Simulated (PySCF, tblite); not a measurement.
# C₃H₃N₂S−: tautomers

Wanted: tautomers for C₃H₃N₂S− (`N#CC(=N)C[S-]`).

Computed with tblite 0.8.0 and PySCF 2.14.0 and routines of our own; the level stands in each step. Atoms count from 0.

## Step 1: The starting structure

9 atoms, charge -1, multiplicity 1; geometry from: start built from the parent or by distance geometry.

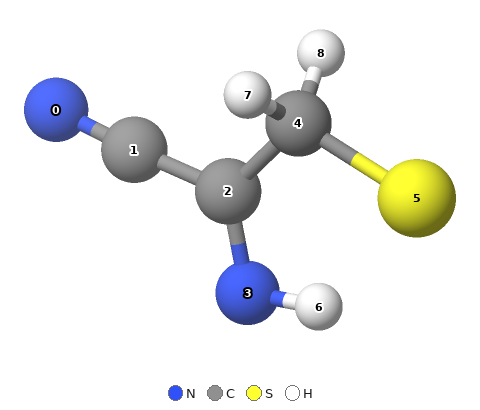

The starting geometry (nitrogen blue, carbon grey, sulfur yellow, hydrogen white).

## Step 2: Geometry optimisation with GFN2-xTB

What the job is given:

```
{"job": {"kind": "relax", "xc": "GFN2-xTB", "basis": "xTB"}, "charge": -1, "multiplicity": 1}
N      2.680300     0.406400     1.029500
C      1.621300     0.406600     0.471200
C      0.357300     0.341600    -0.149900
N      0.163100     1.244300    -1.113800
C     -0.685500    -0.678600     0.293500
S     -2.257000    -0.540800    -0.697300
H     -0.811800     1.021000    -1.423400
H     -0.835500    -0.520200     1.361900
H     -0.205100    -1.668300     0.177900
```

On the command line:

```console
$ OMP_NUM_THREADS=1 python redox_run.py task.json out
```

The driver reads the jobs from task.json and runs them one after another.

The log of the run:

```text
step      E/eV     max force
  0    -467.53923    4.347
  1    -467.33153   12.958
  2    -467.76367    2.136
  3    -467.79640    1.655
  4    -467.83713    0.566
  5    -467.85105    0.356
  6    -467.85697    0.322
  7    -467.85967    0.132
  8    -467.86112    0.137
  9    -467.86303    0.176
 10    -467.86474    0.166
 11    -467.86714    0.176
 12    -467.87027    0.206
 13    -467.87376    0.174
 14    -467.87627    0.167
 15    -467.87769    0.157
 16    -467.87881    0.100
 17    -467.87978    0.096
 18    -467.88028    0.063
 19    -467.88051    0.045
 20    -467.88068    0.040
 21    -467.88087    0.051
 22    -467.88103    0.037
 23    -467.88111    0.021
 24    -467.88115    0.023
 25    -467.88120    0.035
 26    -467.88126    0.040
 27    -467.88132    0.033
 28    -467.88134    0.018
 29    -467.88135    0.010
```

The steps of the relaxation: (the energy doesn't fall at every step)

```tsv
step	energy from step 0 (eV)	largest force (eV/Å)
0	0.0000	4.3470
1	0.2077	12.9578
2	-0.2244	2.1365
3	-0.2572	1.6547
4	-0.2979	0.5661
5	-0.3118	0.3559
6	-0.3177	0.3222
7	-0.3204	0.1321
8	-0.3219	0.1365
9	-0.3238	0.1762
10	-0.3255	0.1662
11	-0.3279	0.1764
12	-0.3310	0.2062
13	-0.3345	0.1738
14	-0.3370	0.1671
15	-0.3385	0.1570
16	-0.3396	0.1002
17	-0.3406	0.0956
18	-0.3411	0.0626
19	-0.3413	0.0454
20	-0.3415	0.0403
21	-0.3416	0.0510
22	-0.3418	0.0367
23	-0.3419	0.0207
24	-0.3419	0.0227
25	-0.3420	0.0352
26	-0.3420	0.0403
27	-0.3421	0.0333
28	-0.3421	0.0184
29	-0.3421	0.0102
```

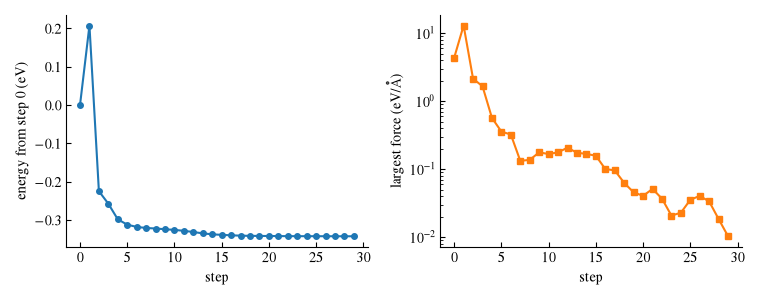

Energy and largest force along the relaxation.

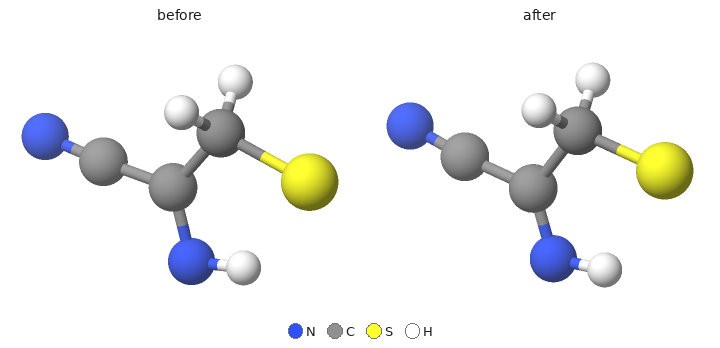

Before and after, at one scale.

Close pairs (by a distance rule), those that changed most:

```tsv
bond	before (Å)	after (Å)	change (Å)
C4–S5	1.863	1.791	-0.072
C2–N3	1.335	1.274	-0.061
N0–C1	1.197	1.156	-0.042
N3–H6	1.047	1.031	-0.016
C4–H8	1.106	1.097	-0.009
C2–C4	1.525	1.516	-0.009
C4–H7	1.090	1.097	+0.007
C1–C2	1.410	1.410	-0.000
```

The next job starts from the end point, and lists it.

## Step 3: Harmonic vibrations with GFN2-xTB

What the job is given:

```
{"job": {"kind": "ir", "xc": "GFN2-xTB", "basis": "xTB"}, "charge": -1, "multiplicity": 1}
N      2.561912     0.282184     1.088272
C      1.585976     0.377232     0.476897
C      0.353090     0.403357    -0.205858
N      0.124924     1.242568    -1.136207
C     -0.624156    -0.646931     0.284561
S     -2.190961    -0.617616    -0.582654
H     -0.828368     1.089516    -1.498171
H     -0.795956    -0.484396     1.356091
H     -0.159338    -1.633926     0.166709
```

The log of the run:

```text
mode    cm-1     km/mol
  1      83.9     27.06
  2     133.8     14.47
  3     223.7      1.05
  4     276.0      5.02
  5     428.5      3.09
  6     476.9      0.13
  7     549.7     14.95
  8     757.3      4.54
  9     771.8      1.14
 10     840.2      2.42
 11     876.9     44.05
 12    1029.0     32.40
 13    1074.5      1.11
 14    1153.1      2.76
 15    1310.1     98.59
 16    1404.5      1.78
 17    1622.4    366.83
 18    2292.0   1049.29
 19    2869.0     41.49
 20    2894.2     50.41
 21    3114.3     11.53
ZPE 144.639  H(298)-E 163.835  G(298)-E 64.314 kJ/mol  S 333.79 J/(mol K)
```

Which atoms move in the most intense modes:

```tsv
cm⁻¹	km/mol	atoms
84	27.1	C4 32 %, S5 18 %, N0 17 %, H8 12 %
877	44.0	H6 62 %
1029	32.4	C2 46 %, H6 24 %
1310	98.6	H6 52 %, C2 28 %, N3 13 %
1622	366.8	C2 61 %, N3 37 %
2292	1049.3	C1 60 %, N0 39 %
2869	41.5	H8 46 %, H7 45 %
2894	50.4	H7 48 %, H8 48 %
```

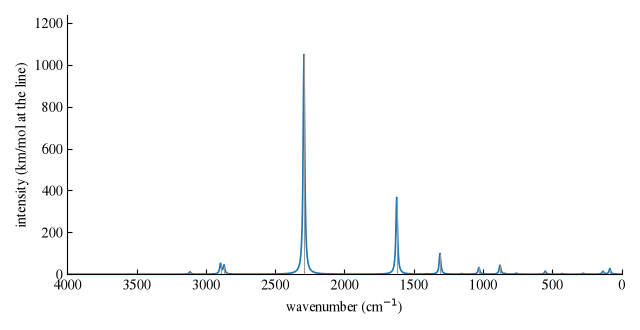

The infrared spectrum from these modes, unscaled. Lines are broadened to a width of 14 cm⁻¹ (Lorentzian).

## Step 4: Geometry optimisation at PBE-D3(BJ)/ma-def2-SVP

The job, as its differences from that of step 3:

```diff
@@ -1,2 +1,2 @@
-{"job": {"kind": "ir", "xc": "GFN2-xTB", "basis": "xTB"}, "charge": -1, "multiplicity": 1}
+{"job": {"xc": "PBE", "basis": "ma-def2-SVP", "d3": "d3bj", "grid": 1, "kind": "geom"}, "charge": -1, "multiplicity": 1}
 N      2.561912     0.282184     1.088272
```

The log of the run:

```text
step   0  E = -623.13460376  max force = 0.045232
step   1  E = -623.13987405  max force = 0.003422
step   2  E = -623.13995349  max force = 0.000365
step   3  E = -623.13995436  max force = 0.000131
optimisation converged
```

It took 55 s on 1 thread of AMD EPYC, shared host; peak memory 0.48 GiB.

Relaxation path:

```tsv
step	energy from step 0 (eV)	largest force component (eV/Å)
0	0.0000	2.3259
1	-0.1434	0.1760
2	-0.1456	0.0188
3	-0.1456	0.0067
```

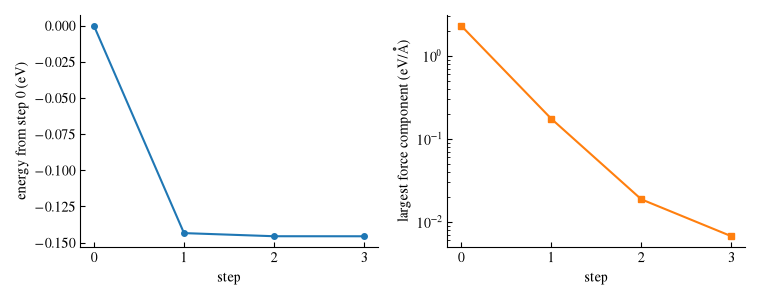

Energy and largest force along the relaxation.

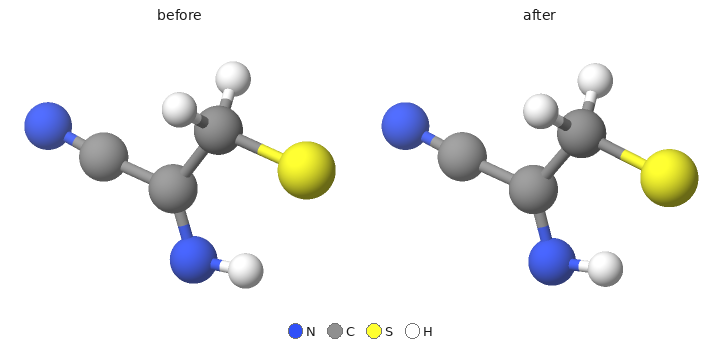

Before and after, at one scale.

Distances of close pairs at the start and the end, largest changes first:

```tsv
bond	before (Å)	after (Å)	change (Å)
C1–C2	1.410	1.450	+0.040
N3–H6	1.031	1.062	+0.031
N0–C1	1.156	1.178	+0.023
C4–H7	1.097	1.117	+0.020
C4–H8	1.097	1.117	+0.019
C2–N3	1.274	1.290	+0.016
C4–S5	1.791	1.807	+0.016
C2–C4	1.516	1.531	+0.015
```

The next job starts from the end point, and lists it.

```tsv
at the end point	value
point group (found at 0.08 Å tolerance)	Cs
rotational constants (GHz, main isotopes)	8.806, 1.492, 1.286
```

## Step 5: Harmonic vibrations (C₃H₃N₂S−): PBE-D3(BJ)/ma-def2-SVP

What the job is given:

```
{"job": {"xc": "PBE", "basis": "ma-def2-SVP", "d3": "d3bj", "grid": 2, "kind": "hessian"}, "charge": -1, "multiplicity": 1}
N      2.635852     0.272577     1.107403
C      1.630840     0.358798     0.498482
C      0.358714     0.389737    -0.196581
N      0.165327     1.255244    -1.132823
C     -0.678331    -0.641123     0.257006
S     -2.239296    -0.544377    -0.648280
H     -0.826747     1.047430    -1.450377
H     -0.815620    -0.490626     1.355129
H     -0.193154    -1.642390     0.160455
```

The log of the run:

```text
coarse grid: 8872 points
cycle   1  E = -622.9481069002  dE =  4.780e-01  |g| = 5.821e-01  |ddm| = 5.313e+00
cycle   2  E = -621.1925424784  dE =  1.756e+00  |g| = 2.084e+00  |ddm| = 1.200e+01
cycle   3  E = -622.9192591169  dE = -1.727e+00  |g| = 7.147e-01  |ddm| = 1.037e+01
cycle   4  E = -623.0366487849  dE = -1.174e-01  |g| = 2.622e-01  |ddm| = 4.082e+00
cycle   5  E = -623.0543814565  dE = -1.773e-02  |g| = 1.086e-01  |ddm| = 2.769e+00
cycle   6  E = -623.0568309627  dE = -2.450e-03  |g| = 4.652e-02  |ddm| = 9.472e-01
cycle   7  E = -623.0572595821  dE = -4.286e-04  |g| = 2.352e-02  |ddm| = 1.249e-01
cycle   8  E = -623.0573841926  dE = -1.246e-04  |g| = 8.821e-03  |ddm| = 1.677e-01
cycle   9  E = -623.0574055357  dE = -2.134e-05  |g| = 1.008e-03  |ddm| = 3.150e-02
cycle  10  E = -623.0574058772  dE = -3.415e-07  |g| = 2.817e-04  |ddm| = 1.730e-02
final grid: 83472 points
cycle  11  E = -623.1398885788  dE =  6.678e-06  |g| = 1.254e-02  |ddm| = 1.641e-01
cycle  12  E = -623.1395543896  dE =  3.342e-04  |g| = 3.230e-02  |ddm| = 2.255e-01
cycle  13  E = -623.1399285863  dE = -3.742e-04  |g| = 4.743e-03  |ddm| = 2.072e-01
cycle  14  E = -623.1399366983  dE = -8.112e-06  |g| = 1.255e-03  |ddm| = 4.207e-02
cycle  15  E = -623.1399371982  dE = -4.999e-07  |g| = 5.718e-04  |ddm| = 7.406e-03
cycle  16  E = -623.1399372733  dE = -7.505e-08  |g| = 1.221e-04  |ddm| = 2.439e-03
cycle  17  E = -623.1399372781  dE = -4.849e-09  |g| = 4.203e-05  |ddm| = 1.445e-03
cycle  18  E = -623.1399372783  dE = -1.583e-10  |g| = 3.220e-05  |ddm| = 1.498e-04
cycle  19  E = -623.1399372786  dE = -2.601e-10  |g| = 4.702e-06  |ddm| = 4.584e-05
cycle  20  E = -623.1399372786  dE = -7.049e-12  |g| = 9.514e-07  |ddm| = 7.827e-05
converged SCF energy = -623.1399372786

mode    cm-1
  1     115.4
  2     152.1
  3     271.0
  4     312.1
  5     441.5
  6     518.9
  7     576.7
  8     775.0
  9     798.1
 10     807.9
 11     974.2
 12    1003.7
 13    1093.7
 14    1142.6
 15    1330.0
 16    1361.1
 17    1607.7
 18    2208.9
 19    2905.8
 20    2943.4
 21    2972.5
ZPE 145.420  H(298)-E 163.868  G(298)-E 65.864 kJ/mol  S 328.71 J/(mol K)
```

It took 3.9 min on 1 thread of AMD EPYC, shared host; peak memory 1.8 GiB.

Zero-point energy 145.42 kJ/mol (xTB gave 144.64).

## Step 6: Single point (C₃H₃N₂S−): PBE0-D3(BJ)/ma-def2-TZVP

Geometry: PBE-D3(BJ)/ma-def2-SVP.

The job, as its differences from that of step 5:

```diff
@@ -1,2 +1,2 @@
-{"job": {"xc": "PBE", "basis": "ma-def2-SVP", "d3": "d3bj", "grid": 2, "kind": "hessian"}, "charge": -1, "multiplicity": 1}
+{"job": {"kind": "sp", "xc": "PBE0", "basis": "ma-def2-TZVP", "d3": "d3bj", "grid": 2}, "charge": -1, "multiplicity": 1}
 N      2.635852     0.272577     1.107403
```

The log of the run:

```text
coarse grid: 8872 points
cycle   1  E = -623.4426620321  dE =  5.766e-01  |g| = 6.024e-01  |ddm| = 2.701e+00
cycle   2  E = -623.1100189933  dE =  3.326e-01  |g| = 1.307e+00  |ddm| = 3.376e+00
cycle   3  E = -623.5451182331  dE = -4.351e-01  |g| = 1.473e-01  |ddm| = 2.018e+00
cycle   4  E = -623.5487617081  dE = -3.643e-03  |g| = 9.623e-02  |ddm| = 4.610e-01
cycle   5  E = -623.5503661667  dE = -1.604e-03  |g| = 4.908e-02  |ddm| = 1.517e-01
cycle   6  E = -623.5509290323  dE = -5.629e-04  |g| = 6.749e-03  |ddm| = 7.004e-02
cycle   7  E = -623.5509385824  dE = -9.550e-06  |g| = 3.314e-03  |ddm| = 1.683e-02
cycle   8  E = -623.5509415005  dE = -2.918e-06  |g| = 4.570e-04  |ddm| = 6.526e-03
final grid: 83472 points
cycle   9  E = -623.5409811407  dE = -3.421e-05  |g| = 8.112e-03  |ddm| = 2.242e-01
cycle  10  E = -623.5409652122  dE =  1.593e-05  |g| = 1.087e-02  |ddm| = 2.984e-02
cycle  11  E = -623.5409952582  dE = -3.005e-05  |g| = 1.182e-03  |ddm| = 2.061e-02
cycle  12  E = -623.5409955019  dE = -2.437e-07  |g| = 6.876e-04  |ddm| = 2.494e-03
cycle  13  E = -623.5409956084  dE = -1.065e-07  |g| = 1.246e-04  |ddm| = 8.946e-04
cycle  14  E = -623.5409956108  dE = -2.389e-09  |g| = 8.046e-05  |ddm| = 4.701e-04
converged SCF energy = -623.5409956108
```

Run time: 21 s. Hardware: 1 thread of AMD EPYC, shared host; peak memory 0.69 GiB.

## Step 7: Single point (C₃H₃N₂S−): PBE0-D3(BJ)/ma-def2-TZVP in cyclohexane

Geometry: PBE-D3(BJ)/ma-def2-SVP.

The job, as its differences from that of step 6:

```diff
@@ -1,2 +1,2 @@
-{"job": {"kind": "sp", "xc": "PBE0", "basis": "ma-def2-TZVP", "d3": "d3bj", "grid": 2}, "charge": -1, "multiplicity": 1}
+{"job": {"kind": "sp", "xc": "PBE0", "basis": "ma-def2-TZVP", "d3": "d3bj", "grid": 2, "solvent": "cyclohexane"}, "charge": -1, "multiplicity": 1}
 N      2.635852     0.272577     1.107403
```

The log of the run:

```text
final grid: 83472 points
cycle   1  E = -623.5826369427  dE = -3.016e-04  |g| = 2.694e-02  |ddm| = 6.133e-01
cycle   2  E = -623.5823072952  dE =  3.296e-04  |g| = 4.665e-02  |ddm| = 1.776e-01
cycle   3  E = -623.5828516348  dE = -5.443e-04  |g| = 8.082e-03  |ddm| = 5.535e-02
cycle   4  E = -623.5828670542  dE = -1.542e-05  |g| = 1.997e-03  |ddm| = 1.184e-02
cycle   5  E = -623.5828676434  dE = -5.893e-07  |g| = 1.039e-03  |ddm| = 3.494e-03
cycle   6  E = -623.5828678669  dE = -2.235e-07  |g| = 2.488e-04  |ddm| = 1.772e-03
cycle   7  E = -623.5828678811  dE = -1.415e-08  |g| = 7.758e-05  |ddm| = 1.205e-03
cycle   8  E = -623.5828678827  dE = -1.583e-09  |g| = 1.775e-05  |ddm| = 2.760e-04
converged SCF energy = -623.5828678827
```

Run time: 20 s. Hardware: 1 thread of AMD EPYC, shared host; peak memory 0.74 GiB.

## Step 8: Single point (C₃H₃N₂S−): PBE0-D3(BJ)/ma-def2-TZVP in 1,4-dioxane

Geometry: PBE-D3(BJ)/ma-def2-SVP.

The job, as its differences from that of step 7:

```diff
@@ -1,2 +1,2 @@
-{"job": {"kind": "sp", "xc": "PBE0", "basis": "ma-def2-TZVP", "d3": "d3bj", "grid": 2, "solvent": "cyclohexane"}, "charge": -1, "multiplicity": 1}
+{"job": {"kind": "sp", "xc": "PBE0", "basis": "ma-def2-TZVP", "d3": "d3bj", "grid": 2, "solvent": "1,4-dioxane"}, "charge": -1, "multiplicity": 1}
 N      2.635852     0.272577     1.107403
```

The log of the run:

```text
final grid: 83472 points
cycle   1  E = -623.5863482643  dE = -3.737e-04  |g| = 2.931e-02  |ddm| = 6.626e-01
cycle   2  E = -623.5859620611  dE =  3.862e-04  |g| = 5.071e-02  |ddm| = 1.888e-01
cycle   3  E = -623.5866001937  dE = -6.381e-04  |g| = 8.824e-03  |ddm| = 5.846e-02
cycle   4  E = -623.5866185181  dE = -1.832e-05  |g| = 2.176e-03  |ddm| = 1.292e-02
cycle   5  E = -623.5866192094  dE = -6.913e-07  |g| = 1.149e-03  |ddm| = 3.818e-03
cycle   6  E = -623.5866194838  dE = -2.744e-07  |g| = 2.720e-04  |ddm| = 1.924e-03
cycle   7  E = -623.5866195008  dE = -1.700e-08  |g| = 8.390e-05  |ddm| = 1.277e-03
cycle   8  E = -623.5866195026  dE = -1.854e-09  |g| = 1.909e-05  |ddm| = 2.769e-04
converged SCF energy = -623.5866195026
```

Wall time 20 s (1 thread of AMD EPYC, shared host); peak memory 0.74 GiB.

## Step 9: Single point (C₃H₃N₂S−): PBE0-D3(BJ)/ma-def2-TZVP in diethylether

Geometry: PBE-D3(BJ)/ma-def2-SVP.

The job, as its differences from that of step 8:

```diff
@@ -1,2 +1,2 @@
-{"job": {"kind": "sp", "xc": "PBE0", "basis": "ma-def2-TZVP", "d3": "d3bj", "grid": 2, "solvent": "1,4-dioxane"}, "charge": -1, "multiplicity": 1}
+{"job": {"kind": "sp", "xc": "PBE0", "basis": "ma-def2-TZVP", "d3": "d3bj", "grid": 2, "solvent": "diethylether"}, "charge": -1, "multiplicity": 1}
 N      2.635852     0.272577     1.107403
```

The log of the run:

```text
final grid: 83472 points
cycle   1  E = -623.6053248151  dE = -9.364e-04  |g| = 4.148e-02  |ddm| = 9.104e-01
cycle   2  E = -623.6045865666  dE =  7.382e-04  |g| = 7.159e-02  |ddm| = 2.358e-01
cycle   3  E = -623.6058093522  dE = -1.223e-03  |g| = 1.257e-02  |ddm| = 7.140e-02
cycle   4  E = -623.6058459840  dE = -3.663e-05  |g| = 3.104e-03  |ddm| = 1.866e-02
cycle   5  E = -623.6058473251  dE = -1.341e-06  |g| = 1.757e-03  |ddm| = 5.791e-03
cycle   6  E = -623.6058479793  dE = -6.542e-07  |g| = 4.215e-04  |ddm| = 2.771e-03
cycle   7  E = -623.6058480211  dE = -4.186e-08  |g| = 1.165e-04  |ddm| = 1.592e-03
cycle   8  E = -623.6058480247  dE = -3.563e-09  |g| = 2.582e-05  |ddm| = 2.509e-04
converged SCF energy = -623.6058480247
```

Wall time 22 s (1 thread of AMD EPYC, shared host); peak memory 0.74 GiB.

## Step 10: Geometry optimisation with GFN2-xTB

This step treats C₃H₃N₂S−, `N#C/C(N)=C/[S-]`.

What the job is given:

```
{"job": {"kind": "relax", "xc": "GFN2-xTB", "basis": "xTB"}, "charge": -1, "multiplicity": 1}
N      2.675000    -0.937200    -0.080800
C      1.550900    -0.536100    -0.132000
C      0.218900    -0.101500    -0.125000
N     -0.764600    -1.034500    -0.483400
C     -0.145000     1.167300     0.198600
S     -1.750200     1.853200     0.278700
H     -0.794300    -1.741300     0.262600
H     -1.637900    -0.509900    -0.404600
H      0.674500     1.851900     0.435800
```

The log of the run:

```text
step      E/eV     max force
  0    -468.17846    3.702
  1    -468.02465   10.096
  2    -468.31131    0.913
  3    -468.33128    0.498
  4    -468.35680    0.643
  5    -468.36683    0.375
  6    -468.37229    0.172
  7    -468.37470    0.200
  8    -468.37701    0.205
  9    -468.37848    0.136
 10    -468.37954    0.114
 11    -468.38037    0.121
 12    -468.38116    0.127
 13    -468.38197    0.101
 14    -468.38284    0.102
 15    -468.38359    0.074
 16    -468.38405    0.058
 17    -468.38431    0.043
 18    -468.38450    0.037
 19    -468.38471    0.057
 20    -468.38497    0.059
 21    -468.38521    0.055
 22    -468.38544    0.051
 23    -468.38571    0.061
 24    -468.38599    0.069
 25    -468.38619    0.054
 26    -468.38630    0.035
 27    -468.38636    0.033
 28    -468.38641    0.031
 29    -468.38646    0.022
 30    -468.38648    0.015
 31    -468.38651    0.016
 32    -468.38654    0.025
 33    -468.38662    0.038
 34    -468.38672    0.045
 35    -468.38683    0.034
 36    -468.38689    0.020
 37    -468.38692    0.017
 38    -468.38694    0.014
 39    -468.38696    0.012
 40    -468.38696    0.007
```

The steps of the relaxation: (not every step is listed) (the energy doesn't fall at every step)

```tsv
step	energy from step 0 (eV)	largest force (eV/Å)
0	0.0000	3.7022
1	0.1538	10.0962
2	-0.1329	0.9131
3	-0.1528	0.4984
4	-0.1783	0.6430
5	-0.1884	0.3753
6	-0.1938	0.1720
7	-0.1962	0.1999
8	-0.1986	0.2045
10	-0.2011	0.1135
12	-0.2027	0.1267
14	-0.2044	0.1016
16	-0.2056	0.0578
18	-0.2060	0.0367
20	-0.2065	0.0593
22	-0.2070	0.0507
24	-0.2075	0.0695
26	-0.2078	0.0346
28	-0.2080	0.0314
30	-0.2080	0.0153
32	-0.2081	0.0247
34	-0.2083	0.0454
35	-0.2084	0.0342
36	-0.2084	0.0205
37	-0.2085	0.0167
38	-0.2085	0.0141
39	-0.2085	0.0117
40	-0.2085	0.0073
```

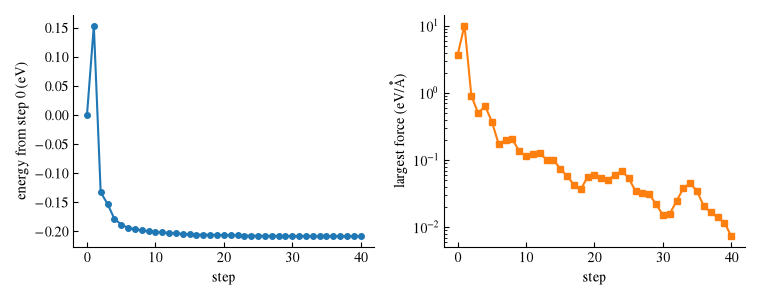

Energy and force, step by step.

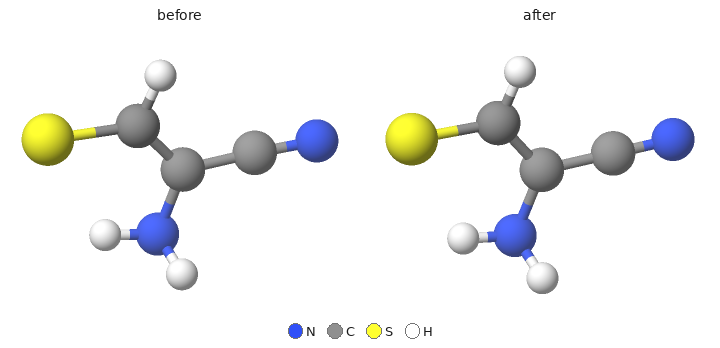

The geometry before (left) and after (right).

Close pairs (by a distance rule), those that changed most:

```tsv
bond	before (Å)	after (Å)	change (Å)
C4–S5	1.747	1.692	-0.055
N0–C1	1.195	1.161	-0.034
C2–N3	1.402	1.430	+0.028
C1–C2	1.401	1.386	-0.015
N3–H6	1.028	1.017	-0.011
C2–C4	1.359	1.369	+0.010
C4–H8	1.094	1.088	-0.006
N3–H7	1.022	1.021	-0.000
```

The final coordinates are the input of the step that follows.

(Part 1 of 3 ends here.)
